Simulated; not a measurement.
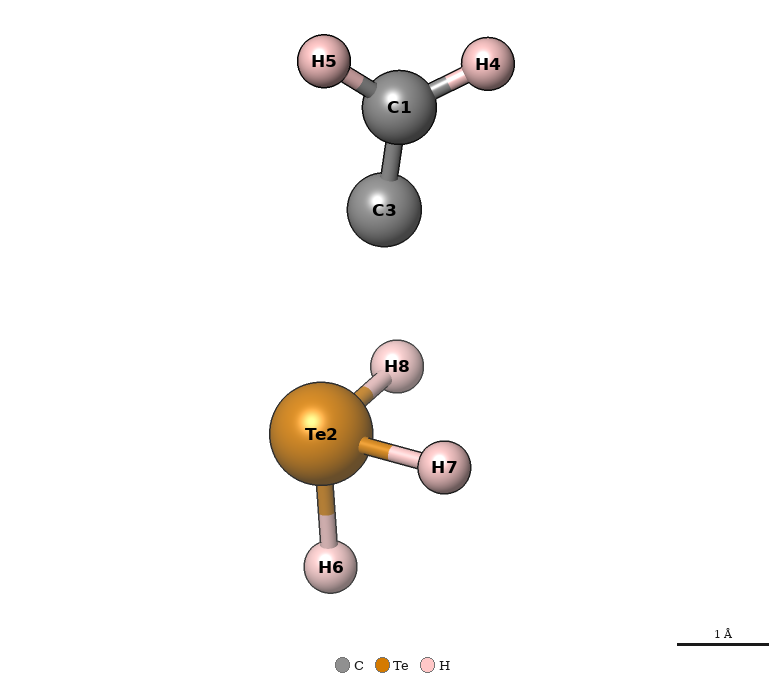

Orthographic view. Atoms fade into the background with distance from the viewer. State: charge +1, singlet. The geometry was computed by an optimisation with PBE0-D4/def2-TZVP. No frequency run is at hand to confirm it as a minimum.

Give the distance matrix in Å.

| atom | C1 | Te2 | C3 | H4 | H5 | H6 | H7 | H8 |
| --- | --- | --- | --- | --- | --- | --- | --- | --- |
| C1 | 0.00 |  |  |  |  |  |  |  |
| Te2 | 4.10 | 0.00 |  |  |  |  |  |  |
| C3 | 1.28 | 2.83 | 0.00 |  |  |  |  |  |
| H4 | 1.09 | 4.82 | 2.06 | 0.00 |  |  |  |  |
| H5 | 1.09 | 4.68 | 2.06 | 1.88 | 0.00 |  |  |  |
| H6 | 5.74 | 1.69 | 4.46 | 6.37 | 6.36 | 0.00 |  |  |
| H7 | 4.11 | 1.65 | 2.94 | 4.58 | 4.88 | 2.37 | 0.00 |  |
| H8 | 4.11 | 1.65 | 2.94 | 4.58 | 4.88 | 2.37 | 2.41 | 0.00 |

Run time: the PBE0-D4/def2-TZVP run behind this (8 atoms in its input) took 23 s of wall time on 2 threads of Arm Neoverse V2. The host was shared, so the time is rough. The program was a development build.
